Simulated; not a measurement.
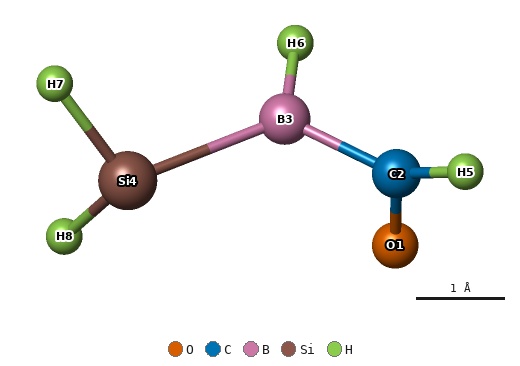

*The input geometry (ball-and-stick view, seen at a tilt; atoms are numbered from 1 in the order of the input).*

Bond lengths as drawn: B–C 1.52 Å, B–H 1.20 Å, B–Si 2.00 Å, C–H 1.10 Å, C–O 1.23 Å and H–Si 1.49 Å.

Geometry relaxation of CH4BOSi (part 1 of 2)

System: CH4BOSi, multiplicity 2.
Method: r2SCAN/def2-SVP, UKS.

Figures and captions count atoms from 1; the log counts them from 0 in places.

Input:
```yaml
basis:
  gaussian:
    orbitals: def2-SVP
crystal:
  periodic: [false, false, false]
  atoms:
    - {symbol: O, position_ang: [-0.789500, 0.780400, 1.703800]}
    - {symbol: C, position_ang: [-0.128300, 1.442100, 0.910400]}
    - {symbol: B, position_ang: [0.628100, 0.188700, 0.495800]}
    - {symbol: Si, position_ang: [-0.077200, -1.007600, -0.945000]}
    - {symbol: H, position_ang: [-0.262400, 2.525000, 0.778500]}
    - {symbol: H, position_ang: [1.608700, -0.084900, 1.121700]}
    - {symbol: H, position_ang: [0.964000, -1.202600, -1.991900]}
    - {symbol: H, position_ang: [-0.494200, -2.338100, -0.430900]}
relax: {}
magnetization:
  spin_polarized: true
  initial_magnetization: 1
hamiltonian:
  xc: r2scan
total_charge: 0
```

Run on 1 thread of Arm Neoverse V2, 24 GiB of memory available, shared host.

Command:
```bash
dft run molecule.yaml --threads 1 --pin off --max-ram 3480MiB --events-out events.jsonl --progress --plain --runs-dir runs
```

The program's output:
```
The last accepted step is kept in runs//last_step.txt (removed where the run ends without a failure and the disk answers)
Functional definition: r2SCAN
  name "r2SCAN"
  parameter k0 = 0.174
  parameter k1 = 0.065
  parameter a1 = 4.9479
  exchange = r2scan_x(k0 = k0, k1 = k1, a1 = a1)
  correlation = r2scan_c
883 factors; their error is unknown
mean field evaluation 1: about -11679.5018 eV, gradient 3.8e1 eV
mean field evaluation 2: about -11427.5224 eV, gradient 1.6e2 eV
mean field evaluation 4: about -11689.1241 eV, gradient 2.6e1 eV
mean field evaluation 8: about -11691.8334 eV, gradient 2.8e-1 eV
mean field evaluation 16: about -11691.7819 eV, gradient 1.5e-3 eV
mean field -11691.78185861 eV, -429.6650583297 hartree, gradient 3.8e-5 eV, S^2 0.754740; 0 other end points of the search recorded, 0 dependent functions left out
the calculation of the forces begins
reference -11691.78186927 eV, -429.6650587212 hartree; 19, 18 occupied and 61, 62 virtual orbitals, 883 factors
relax step   1: F+E_penalty+E_count = -11691.78185861 eV  Δ(F+E_penalty+E_count) = +0.000e0 eV  max|allowed force component| = 4.531e-1 eV/Å  Δτ_max = 0.0000 Å  (38 SCF iters, accepted)
these checks for a lower state are left out or cut short: starts, cluster_reference, orbital_swaps, neighbouring_geometries, increment
883 factors; their error is unknown
mean field -11691.79834714 eV, -429.6656642717 hartree, gradient 1.3e-5 eV, S^2 0.755037; 0 other end points of the search recorded, 0 dependent functions left out
[... from here on the field's lines of each further geometry are left out, up to the last ...]
relax step   2: F+E_penalty+E_count = -11691.79834714 eV  Δ(F+E_penalty+E_count) = -1.649e-2 eV  max|allowed force component| = 1.250e-1 eV/Å  Δτ_max = 0.0406 Å  (38 SCF iters, accepted)
relax step   3: F+E_penalty+E_count = -11691.79675487 eV  Δ(F+E_penalty+E_count) = +1.592e-3 eV  max|allowed force component| = 2.877e-1 eV/Å  Δτ_max = 0.0229 Å  (36 SCF iters, rejected (line search))
relax step   4: F+E_penalty+E_count = -11691.80027659 eV  Δ(F+E_penalty+E_count) = -1.929e-3 eV  max|allowed force component| = 3.832e-2 eV/Å  Δτ_max = 0.0110 Å  (38 SCF iters, accepted)
relax step   5: F+E_penalty+E_count = -11691.80618133 eV  Δ(F+E_penalty+E_count) = -5.905e-3 eV  max|allowed force component| = 1.093e-1 eV/Å  Δτ_max = 0.1000 Å  (37 SCF iters, accepted)
relax step   6: F+E_penalty+E_count = -11691.81563562 eV  Δ(F+E_penalty+E_count) = -9.454e-3 eV  max|allowed force component| = 2.673e-1 eV/Å  Δτ_max = 0.1471 Å  (37 SCF iters, accepted)
relax step   7: F+E_penalty+E_count = -11691.82298789 eV  Δ(F+E_penalty+E_count) = -7.352e-3 eV  max|allowed force component| = 5.066e-1 eV/Å  Δτ_max = 0.1560 Å  (36 SCF iters, accepted)
relax step   8: F+E_penalty+E_count = -11691.85074230 eV  Δ(F+E_penalty+E_count) = -2.775e-2 eV  max|allowed force component| = 6.225e-1 eV/Å  Δτ_max = 0.0909 Å  (38 SCF iters, accepted)
relax step   9: F+E_penalty+E_count = -11691.90775936 eV  Δ(F+E_penalty+E_count) = -5.702e-2 eV  max|allowed force component| = 5.955e-1 eV/Å  Δτ_max = 0.2000 Å  (39 SCF iters, accepted)
relax step  10: F+E_penalty+E_count = -11691.97017319 eV  Δ(F+E_penalty+E_count) = -6.241e-2 eV  max|allowed force component| = 8.671e-1 eV/Å  Δτ_max = 0.1949 Å  (39 SCF iters, accepted)
relax step  11: F+E_penalty+E_count = -11692.00017638 eV  Δ(F+E_penalty+E_count) = -3.000e-2 eV  max|allowed force component| = 1.517e0 eV/Å  Δτ_max = 0.1951 Å  (42 SCF iters, accepted)
relax step  12: F+E_penalty+E_count = -11692.06591419 eV  Δ(F+E_penalty+E_count) = -6.574e-2 eV  max|allowed force component| = 2.072e0 eV/Å  Δτ_max = 0.1949 Å  (43 SCF iters, accepted)
relax step  13: F+E_penalty+E_count = -11692.20051120 eV  Δ(F+E_penalty+E_count) = -1.346e-1 eV  max|allowed force component| = 3.889e-1 eV/Å  Δτ_max = 0.2000 Å  (44 SCF iters, accepted)
relax step  14: F+E_penalty+E_count = -11692.18353119 eV  Δ(F+E_penalty+E_count) = +1.698e-2 eV  max|allowed force component| = 4.435e-1 eV/Å  Δτ_max = 0.1043 Å  (41 SCF iters, rejected (line search))
relax step  15: F+E_penalty+E_count = -11692.21269698 eV  Δ(F+E_penalty+E_count) = -1.219e-2 eV  max|allowed force component| = 1.271e-1 eV/Å  Δτ_max = 0.0508 Å  (40 SCF iters, accepted)
relax step  16: F+E_penalty+E_count = -11692.21932914 eV  Δ(F+E_penalty+E_count) = -6.632e-3 eV  max|allowed force component| = 1.765e-1 eV/Å  Δτ_max = 0.1000 Å  (39 SCF iters, accepted)
relax step  17: F+E_penalty+E_count = -11692.22184550 eV  Δ(F+E_penalty+E_count) = -2.516e-3 eV  max|allowed force component| = 1.226e-1 eV/Å  Δτ_max = 0.0491 Å  (40 SCF iters, accepted)
relax step  18: F+E_penalty+E_count = -11692.22419136 eV  Δ(F+E_penalty+E_count) = -2.346e-3 eV  max|allowed force component| = 1.634e-1 eV/Å  Δτ_max = 0.1147 Å  (38 SCF iters, accepted)
relax step  19: F+E_penalty+E_count = -11692.22665743 eV  Δ(F+E_penalty+E_count) = -2.466e-3 eV  max|allowed force component| = 4.402e-2 eV/Å  Δτ_max = 0.0408 Å  (39 SCF iters, accepted)
relax step  20: F+E_penalty+E_count = -11692.22676221 eV  Δ(F+E_penalty+E_count) = -1.048e-4 eV  max|allowed force component| = 3.936e-2 eV/Å  Δτ_max = 0.0050 Å  (33 SCF iters, accepted)
relax step  21: F+E_penalty+E_count = -11692.22691043 eV  Δ(F+E_penalty+E_count) = -1.482e-4 eV  max|allowed force component| = 2.119e-1 eV/Å  Δτ_max = 0.0808 Å  (40 SCF iters, accepted)
relax step  22: F+E_penalty+E_count = -11692.22619294 eV  Δ(F+E_penalty+E_count) = +7.175e-4 eV  max|allowed force component| = 2.013e-1 eV/Å  Δτ_max = 0.0305 Å  (39 SCF iters, rejected (line search))
relax step  23: F+E_penalty+E_count = -11692.22777940 eV  Δ(F+E_penalty+E_count) = -8.690e-4 eV  max|allowed force component| = 3.318e-2 eV/Å  Δτ_max = 0.0152 Å  (40 SCF iters, accepted)
relax step  24: F+E_penalty+E_count = -11692.22773930 eV  Δ(F+E_penalty+E_count) = +4.009e-5 eV  max|allowed force component| = 2.761e-2 eV/Å  Δτ_max = 0.0102 Å  (40 SCF iters, rejected (line search))
relax step  25: F+E_penalty+E_count = -11692.22788419 eV  Δ(F+E_penalty+E_count) = -1.048e-4 eV  max|allowed force component| = 1.173e-2 eV/Å  Δτ_max = 0.0049 Å  (33 SCF iters, accepted)
relax step  26: F+E_penalty+E_count = -11692.22794430 eV  Δ(F+E_penalty+E_count) = -6.011e-5 eV  max|allowed force component| = 8.070e-3 eV/Å  Δτ_max = 0.0202 Å  (38 SCF iters, accepted)
relax step  27: F+E_penalty+E_count = -11692.22797417 eV  Δ(F+E_penalty+E_count) = -2.987e-5 eV  max|allowed force component| = 6.722e-3 eV/Å  Δτ_max = 0.0128 Å  (39 SCF iters, accepted)
relax step  28: F+E_penalty+E_count = -11692.22799279 eV  Δ(F+E_penalty+E_count) = -1.862e-5 eV  max|allowed force component| = 1.077e-2 eV/Å  Δτ_max = 0.0101 Å  (40 SCF iters, accepted)
relax step  29: F+E_penalty+E_count = -11692.22798607 eV  Δ(F+E_penalty+E_count) = +6.720e-6 eV  max|allowed force component| = 3.179e-2 eV/Å  Δτ_max = 0.0179 Å  (39 SCF iters, rejected (line search))
relax step  30: F+E_penalty+E_count = -11692.22800259 eV  Δ(F+E_penalty+E_count) = -9.800e-6 eV  max|allowed force component| = 2.122e-2 eV/Å  Δτ_max = 0.0087 Å  (40 SCF iters, accepted)
relax step  31: F+E_penalty+E_count = -11692.22801837 eV  Δ(F+E_penalty+E_count) = -1.578e-5 eV  max|allowed force component| = 1.764e-2 eV/Å  Δτ_max = 0.0091 Å  (40 SCF iters, accepted)
relax step  32: F+E_penalty+E_count = -11692.22802029 eV  Δ(F+E_penalty+E_count) = -1.919e-6 eV  max|allowed force component| = 1.359e-2 eV/Å  Δτ_max = 0.0005 Å  (28 SCF iters, accepted)
the calculation of the forces begins
reference -11692.22803252 eV, -429.6814549181 hartree; 19, 18 occupied and 61, 62 virtual orbitals, 883 factors
relax step  33: F+E_penalty+E_count = -11692.22802198 eV  Δ(F+E_penalty+E_count) = -1.692e-6 eV  max|allowed force component| = 2.921e-3 eV/Å  Δτ_max = 0.0015 Å  (33 SCF iters, accepted)
883 factors; their error is unknown
mean field evaluation 256: about -11692.2815 eV, gradient 4.8e-2 eV
```

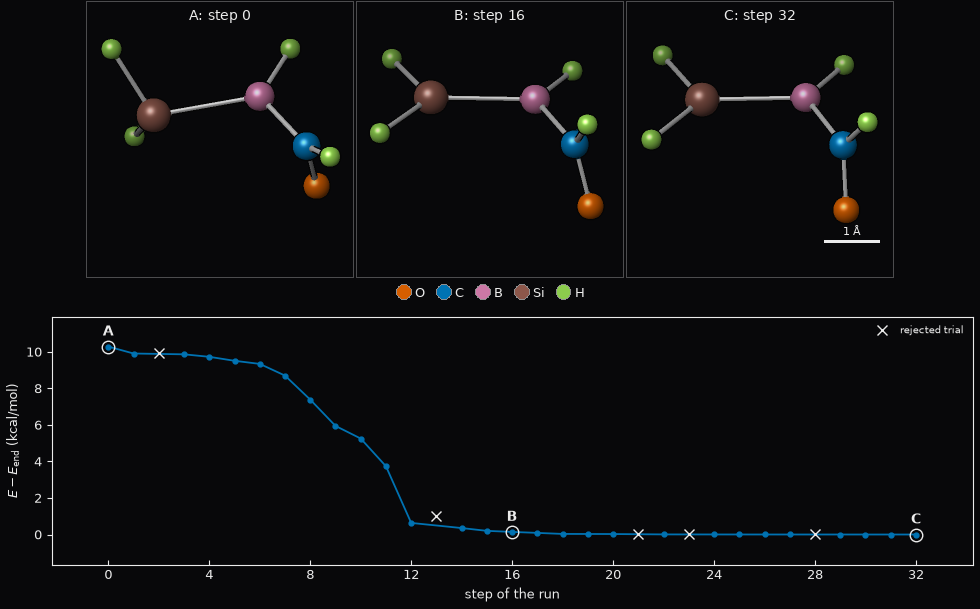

*Frames of the relaxation (ball-and-stick view, seen at a tilt) above the curves, on which the letters mark them (the first geometry is step 0 here and step 1 in the log).*

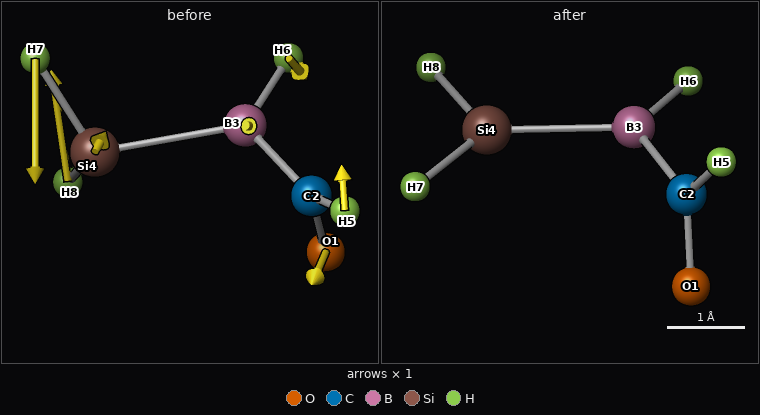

*Before (left) and after (right) the relaxation, at one scale (ball-and-stick view, seen at a tilt). The yellow arrows give the displacements, at true length.*

After 32 geometry steps the energy has fallen by 10.3 kcal/mol. Largest force component: 0.45 eV/Å at the start, 0.0029 eV/Å at the end. The line search rejected the trial steps at points 2, 13, 21, 23, 28 (counted from 0) and went back. The atom that moves furthest after the best rigid fit is H7 (1.69 Å). Largest moves by element: H 1.69 Å, O 0.88 Å, Si 0.43 Å, B 0.29 Å, C 0.07 Å. Among the contacts that change: B3–Si4 2.001 → 1.930 Å, C2–B3 1.522 → 1.576 Å, C2–H5 1.099 → 1.127 Å, B3–H6 1.195 → 1.209 Å. Among the angles that change: O1–C2–B3 90.0° → 115.6°, B3–C2–H5 147.1° → 124.3°, B3–Si4–H7 109.8° → 123.7°. (Atoms are counted from 1 in the order of the input.)

```
mean field -11692.22802198 eV, -429.6814545311 hartree, gradient 1.4e-5 eV, S^2 0.757750; 2 other end points of the search recorded, 0 dependent functions left out
the calculation of the forces begins
reference -11692.22803252 eV, -429.6814549181 hartree; 19, 18 occupied and 61, 62 virtual orbitals, 883 factors
Total energy: -11692.22803252 eV, -429.6814549181 hartree
Atom 0 at    -1.262909     1.459514     1.083405 Å, force     0.000909    -0.000896    -0.000577 eV/Å
Atom 1 at    -0.067405     1.419259     0.836459 Å, force    -0.000182     0.002327     0.001633 eV/Å
Atom 2 at     0.568881    -0.021219     0.782948 Å, force    -0.001985     0.001349    -0.000311 eV/Å
Atom 3 at     0.232245    -1.185030    -0.718899 Å, force     0.001204    -0.002921     0.000067 eV/Å
Atom 4 at     0.514467     2.375373     0.701608 Å, force     0.000144    -0.000650    -0.000131 eV/Å
Atom 5 at     1.173636    -0.427022     1.748207 Å, force     0.000224     0.000435    -0.000080 eV/Å
Atom 6 at    -0.525778    -0.769977    -1.931998 Å, force    -0.000143     0.000786     0.000354 eV/Å
Atom 7 at     0.816064    -2.547898    -0.859330 Å, force    -0.000171    -0.000431    -0.000955 eV/Å
Dipole moment:     0.383711    -0.165276    -0.249538 e Å
```

Trajectory as extended XYZ (Å, eV, eV/Å), 26 of the 33 frames kept, from step=1 to step=33:
```
8
Properties=species:S:1:pos:R:3:forces:R:3 step=1 energy=-11691.78186
O    -0.7895    0.7804    1.7038   -0.3882  -0.3086   0.4531
C    -0.1283    1.4421    0.9104    0.3554   0.0932  -0.2466
B     0.6281    0.1887    0.4958   -0.1705   0.0934  -0.2027
Si   -0.0772   -1.0076   -0.9450   -0.0088   0.0286  -0.0129
H    -0.2624    2.5250    0.7785   -0.0629   0.4249  -0.0542
H     1.6087   -0.0849    1.1217    0.2763  -0.0901   0.2134
H     0.9640   -1.2026   -1.9919    0.0950  -0.0246  -0.1920
H    -0.4942   -2.3381   -0.4309   -0.0964  -0.2169   0.0420
8
Properties=species:S:1:pos:R:3:forces:R:3 step=2 energy=-11691.79835
O    -0.7955    0.7930    1.7137   -0.0786  -0.0235   0.1250
C    -0.1236    1.4597    0.9236   -0.0046  -0.0395  -0.1231
B     0.6246    0.1996    0.4974    0.0204  -0.0297  -0.0657
Si   -0.0591   -1.0293   -0.9432   -0.0432   0.0188  -0.0514
H    -0.2631    2.5508    0.7873    0.0110   0.1184   0.0190
H     1.6056   -0.0838    1.1388    0.0761  -0.0194   0.0870
H     0.9561   -1.2161   -2.0294    0.0093   0.0087  -0.0166
H    -0.4958   -2.3709   -0.4458    0.0097  -0.0339   0.0257
8
Properties=species:S:1:pos:R:3:forces:R:3 step=4 energy=-11691.80028
O    -0.7976    0.7971    1.7157   -0.0290   0.0383   0.0094
C    -0.1264    1.4599    0.9194   -0.0054  -0.0295   0.0142
B     0.6233    0.1975    0.4966    0.0350  -0.0295  -0.0383
Si   -0.0622   -1.0323   -0.9461   -0.0168  -0.0017  -0.0080
H    -0.2564    2.5560    0.7896    0.0023   0.0165   0.0008
H     1.6038   -0.0850    1.1470    0.0049   0.0022   0.0208
H     0.9522   -1.2122   -2.0360   -0.0086   0.0103  -0.0030
H    -0.4875   -2.3779   -0.4438    0.0176  -0.0067   0.0041
8
Properties=species:S:1:pos:R:3:forces:R:3 step=5 energy=-11691.80618
O    -0.8330    0.8311    1.6993    0.0609   0.1093  -0.0947
C    -0.1202    1.4635    0.9127   -0.0463  -0.0754   0.0991
B     0.6124    0.1817    0.5049   -0.0104   0.0440  -0.0377
Si   -0.0770   -1.0525   -0.9344    0.0456  -0.0205   0.0459
H    -0.1978    2.5669    0.7843   -0.0149  -0.0421  -0.0109
H     1.5723   -0.0999    1.1871   -0.0121  -0.0490   0.0011
H     0.8946   -1.1587   -2.0755   -0.0472   0.0210   0.0225
H    -0.4020   -2.4291   -0.4359    0.0243   0.0127  -0.0252
8
Properties=species:S:1:pos:R:3:forces:R:3 step=6 energy=-11691.81564
O    -0.8792    0.8837    1.6743    0.2543   0.2635  -0.2673
C    -0.1077    1.4694    0.9027   -0.1992  -0.1679   0.2286
B     0.5992    0.1601    0.5220   -0.0552   0.1053  -0.0111
Si   -0.0937   -1.0812   -0.9062    0.1912  -0.1757  -0.0183
H    -0.1197    2.5772    0.7628   -0.0352  -0.1253   0.0003
H     1.5238   -0.1320    1.2475   -0.0209  -0.0932  -0.0075
H     0.8020   -1.0700   -2.1278   -0.1881   0.0103   0.1809
H    -0.2755   -2.5042   -0.4329    0.0531   0.1830  -0.1057
```

Timing: the run behind this (8 atoms in its input) took 3.6 min (wall time) on one thread of Arm Neoverse V2. The machine was shared with other jobs. The program was a development build.
